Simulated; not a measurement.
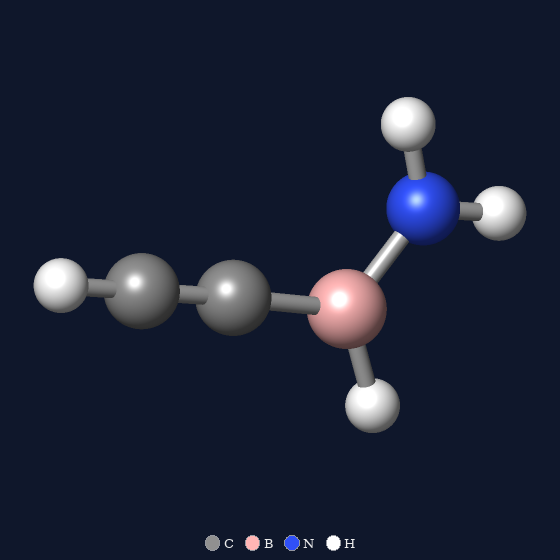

Computed geometry: PBE-D4/def2-SVP optimisation. No frequency run is at hand to confirm it as a minimum. Properties computed with RKS PBE-D4/def2-SVP.

### What is the dispersion correction?

−10.8 kJ/mol.

### Give the dipole moment at this level.

2.11 D.

A run of the calculation behind this (8 atoms in its input) took 20 s (wall time) on 2 threads of Intel Xeon Platinum 8259CL. The host was shared with other jobs. The program was a development build.
